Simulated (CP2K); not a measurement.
# NaLi (lithium sodium): B3LYP/cc-pVTZ

Aim: the vertical ionisation energy of NaLi (lithium sodium) at B3LYP/cc-pVTZ, from 2 runs. 

The calculation is run with CP2K 2026.2.

5 further runs of the same task are left out: 5 that didn't finish.

### 1 The structure to begin with

The species is NaLi (2 atoms), meant as a singlet with charge 0. As SMILES, `[Li][Na]`. The bond length is the measured one.

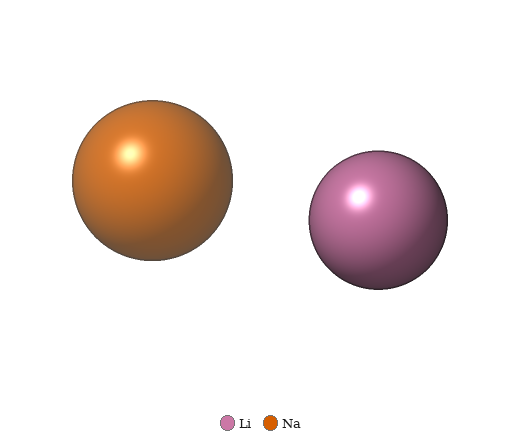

The structure, seen from a chosen angle (lithium pink, sodium orange).

### 2 A single-point energy at B3LYP/cc-pVTZ

The input, molecule.xyz:

```xyz
2

Li     0.000000     0.000000     0.000000
Na     0.000000     0.000000     2.810000
```

The input, mol.inp:

```
&GLOBAL
 PROJECT mol
 RUN_TYPE ENERGY
 PRINT_LEVEL MEDIUM
&END

&FORCE_EVAL
 METHOD Quickstep
 &DFT
  BASIS_SET_FILE_NAME ./cc_pvtz.basis
  POTENTIAL_FILE_NAME POTENTIAL
  CHARGE 0
  MULTIPLICITY 1
  ! Quickstep
  &QS
   METHOD GAPW
   EPS_DEFAULT 1.0E-10
  &END
  ! plane-wave cutoff in Ry
  &MGRID
   CUTOFF 280
   REL_CUTOFF 50
   NGRIDS 4
  &END
  ! no periodic images
  &POISSON
   PERIODIC NONE
   POISSON_SOLVER MULTIPOLE
  &END
  ! SCF settings
  &SCF
   SCF_GUESS ATOMIC
   EPS_SCF 1.0E-07
   MAX_SCF 80
   ADDED_MOS 5
   &DIAGONALIZATION
    ALGORITHM STANDARD
   &END
   &MIXING
    METHOD DIRECT_P_MIXING
    ALPHA 0.4
   &END
  &END
  ! exchange and correlation
  &XC
   &XC_FUNCTIONAL
    &HYB_GGA_XC_B3LYP
    &END
   &END
   ! exact exchange
   &HF
    FRACTION 0.2
    &SCREENING
     EPS_SCHWARZ 1.0E-10
     SCREEN_ON_INITIAL_P F
    &END
    &INTERACTION_POTENTIAL
     POTENTIAL_TYPE COULOMB
    &END
    &MEMORY
     MAX_MEMORY 1050
    &END
   &END
  &END
  &PRINT
   &MOMENTS
    PERIODIC F
    REFERENCE COM
    MAX_MOMENT 1
   &END
   &MO ON
    ENERGIES T
    OCCUPATION_NUMBERS T
    NDIGITS 6
    &EACH
     QS_SCF 0
    &END
    ADD_LAST NUMERIC
   &END
   &LOWDIN ON
   &END
   &HIRSHFELD OFF
   &END
  &END
 &END
 ! atoms, cell and kinds
 &SUBSYS
  ! box in angstrom
  &CELL
   ABC [angstrom] 9.4 9.4 12.2
   PERIODIC NONE
  &END
  &TOPOLOGY
   COORD_FILE_NAME molecule.xyz
   COORD_FILE_FORMAT XYZ
   &CENTER_COORDINATES
   &END
  &END
  &KIND Li
   BASIS_SET cc-pVTZ
   POTENTIAL ALL
   LEBEDEV_GRID 194
   RADIAL_GRID 100
  &END
  &KIND Na
   BASIS_SET cc-pVTZ
   POTENTIAL ALL
   LEBEDEV_GRID 194
   RADIAL_GRID 100
  &END
 &END
&END
```

Started as:

```console
OMP_NUM_THREADS=1 cp2k.psmp -i mol.inp -o mol.out
```

Output:

```text
CP2K| version string:                                       CP2K version 2026.2
[...]
 GLOBAL| Method name                                                        CP2K
[...]
 GLOBAL| Run type                                                         ENERGY
[...]
 DFT| Spin restricted Kohn-Sham (RKS) calculation                            RKS
 DFT| Multiplicity                                                             1
[...]
 DFT| Charge                                                                   0
[...]
 FUNCTIONAL| HYB_GGA_XC_B3LYP:
[...]
 QS| Method:                                                                GAPW
[...]
 QS| Density cutoff [a.u.]:                                                140.0
[...]
 QS| Relative density cutoff [a.u.]:                                        25.0
[...]
                             - Atoms:                                          2
[...]
                             - Spherical basis functions:                     64
[...]
 Number of electrons:                                                         14
[...]
     1 P_Mix/Diag. 0.40E+00   13.4     0.80493164      -169.8022389839 -1.70E+02
[...]
    14 DIIS/Diag.  0.20E-07    1.6     0.00000005      -169.8179456212 -2.84E-14
  *** SCF run converged in    14 steps ***
[...]
  Overlap energy of the core charge distribution:               0.00000000000000
  Self energy of the core charge distribution:               -144.92205433759253
  Core Hamiltonian energy:                                    -26.73406039422942
  Hartree energy:                                              16.03365027387013
  Exchange-correlation energy:                                 -4.89854290834594
  Hartree-Fock Exchange energy:                                -3.15020002315520
[...]
                     Mulliken Population Analysis
 #  Atom  Element  Kind  Atomic population                           Net charge
       1     Li       1          2.870162                              0.129838
       2     Na       2         11.129838                             -0.129838
 # Total charge                             14.000000                  0.000000
[...]
  Dipole moment [Debye]
    X=  0.1931498E-08 Y=  0.1931512E-08 Z= -0.5518824E-02  Total=      0.0055188
 ENERGY| Total FORCE_EVAL ( QS ) energy [hartree]           -169.817945621214932
[...]
```

It took 35 s on 1 thread of Arm Neoverse V1, shared host; peak memory 0.6 GiB.

### 3 The doublet cation at the same level

The input, mol.inp:

```
&GLOBAL
 PROJECT_NAME mol
 RUN_TYPE ENERGY
 PRINT_LEVEL MEDIUM
&END GLOBAL

&FORCE_EVAL
 METHOD QS
 &DFT
  BASIS_SET_FILE_NAME ./cc_pvtz.basis
  POTENTIAL_FILE_NAME POTENTIAL
  CHARGE 1
  MULTIPLICITY 2
  UNRESTRICTED_KOHN_SHAM T
  &QS
   METHOD GAPW
   EPS_DEFAULT 1.0E-10
  &END QS
  &MGRID
   CUTOFF 280
   REL_CUTOFF 50
   NGRIDS 4
  &END MGRID
  ! isolated system
  &POISSON
   PERIODIC NONE
   POISSON_SOLVER MULTIPOLE
  &END POISSON
  ! SCF settings
  &SCF
   SCF_GUESS ATOMIC
   EPS_SCF 1.0E-06
   MAX_SCF 50
   &OT
    MINIMIZER DIIS
    PRECONDITIONER FULL_ALL
   &END OT
   &OUTER_SCF
    EPS_SCF 1.0E-06
    MAX_SCF 5
   &END OUTER_SCF
  &END SCF
  ! exchange and correlation
  &XC
   &XC_FUNCTIONAL
    &HYB_GGA_XC_B3LYP
    &END HYB_GGA_XC_B3LYP
   &END XC_FUNCTIONAL
   ! exact exchange
   &HF
    FRACTION 0.2
    &SCREENING
     EPS_SCHWARZ 1.0E-10
    &END SCREENING
    &MEMORY
     MAX_MEMORY 1050
    &END MEMORY
   &END HF
  &END XC
  &PRINT
   &MOMENTS
    PERIODIC F
    REFERENCE COM
    MAX_MOMENT 1
   &END MOMENTS
   &MO_CUBES
    NLUMO 3
    NHOMO -1
    WRITE_CUBE F
   &END MO_CUBES
   &LOWDIN ON
   &END LOWDIN
   &HIRSHFELD OFF
   &END HIRSHFELD
  &END PRINT
 &END DFT
 &SUBSYS
  &CELL
   ABC 9.4 9.4 12.2
   PERIODIC NONE
  &END CELL
  &COORD
   Li     4.700000     4.700000     4.695000
   Na     4.700000     4.700000     7.505000
  &END COORD
  &KIND Li
   BASIS_SET cc-pVTZ
   POTENTIAL ALL
   LEBEDEV_GRID 194
   RADIAL_GRID 100
  &END KIND
  &KIND Na
   BASIS_SET cc-pVTZ
   POTENTIAL ALL
   LEBEDEV_GRID 194
   RADIAL_GRID 100
  &END KIND
 &END SUBSYS
&END FORCE_EVAL
```

Started as:

```console
OMP_NUM_THREADS=1 cp2k.psmp -i mol.inp > mol.out 2>&1
```

Output:

```text
CP2K| version string:                                       CP2K version 2026.2
[...]
 GLOBAL| Method name                                                        CP2K
[...]
 GLOBAL| Run type                                                         ENERGY
[...]
 DFT| Spin unrestricted (spin-polarized) Kohn-Sham calculation               UKS
 DFT| Multiplicity                                                             2
[...]
 DFT| Charge                                                                   1
[...]
 FUNCTIONAL| HYB_GGA_XC_B3LYP:
[...]
 QS| Method:                                                                GAPW
[...]
 QS| Density cutoff [a.u.]:                                                140.0
[...]
 QS| Relative density cutoff [a.u.]:                                        25.0
[...]
                             - Atoms:                                          2
[...]
                             - Spherical basis functions:                     64
[...]
 Number of electrons:                                                          7
[...]
     1 OT DIIS     0.15E+00   14.5     0.71160683      -136.9991477700 -1.37E+02
[...]
     8 OT DIIS     0.15E+00    2.8     0.00000048      -169.6238053115 -3.41E-09
  *** SCF run converged in     8 steps ***
[...]
  Overlap energy of the core charge distribution:               0.00000000000000
  Self energy of the core charge distribution:               -144.92205433759253
  Core Hamiltonian energy:                                    -26.81273249980092
  Hartree energy:                                              16.19238414278859
  Exchange-correlation energy:                                 -4.78776729350147
  Hartree-Fock Exchange energy:                                -3.13286015656710
[...]
                     Mulliken Population Analysis
 #  Atom  Element  Kind  Atomic population (alpha,beta) Net charge  Spin moment
       1     Li       1         1.536434     1.007229     0.456337     0.529206
       2     Na       2         5.463566     4.992771     0.543663     0.470794
 # Total charge and spin        7.000000     6.000000     1.000000     1.000000
[...]
  Dipole moment [Debye]
    X=  0.3724896E-06 Y=  0.7942272E-06 Z= -0.3470699E+01  Total=      3.4706985
[...]
 WARNING : did not converge in ot_eigensolver
 number of iterations          299  exceeded maximum
 current gradient / target gradient   1.6004398846018954E-005  /    1.0000000000000001E-005
[...]
 WARNING : did not converge in ot_eigensolver
 number of iterations          299  exceeded maximum
 current gradient / target gradient   2.8063247870972502E-005  /    1.0000000000000001E-005
[...]
 HOMO - LUMO gap [eV] :   30.077506
 ENERGY| Total FORCE_EVAL ( QS ) energy [hartree]           -169.623805311522034
[...]
```

Run time: 3 min. Hardware: 1 thread of Arm Neoverse V1, shared host; peak memory 0.73 GiB.

### 4 Results

At B3LYP/cc-pVTZ:

| quantity | value |
| --- | --- |
| singlet NaLi: total energy | -169.81795 Eh |
| singlet NaLi: dipole moment | 0.01 D |
| singlet NaLi: HOMO energy | -3.50 eV |
| singlet NaLi: LUMO energy | -1.38 eV |
| singlet NaLi: HOMO–LUMO gap | 2.13 eV |
| doublet cation: total energy | -169.62381 Eh |
| doublet cation: HOMO energy (highest over α and β) | -9.19 eV |
| doublet cation: LUMO energy (lowest over α and β) | -6.88 eV |
| doublet cation: ⟨S²⟩ | 0.750 |
| vertical ionisation energy (to the doublet cation) | 5.283 eV |

**Reading.** The vertical ionisation energy comes to 5.28 eV (510 kJ/mol). The negative HOMO energy of the first species, 3.50 eV, lies 1.78 eV below that difference.
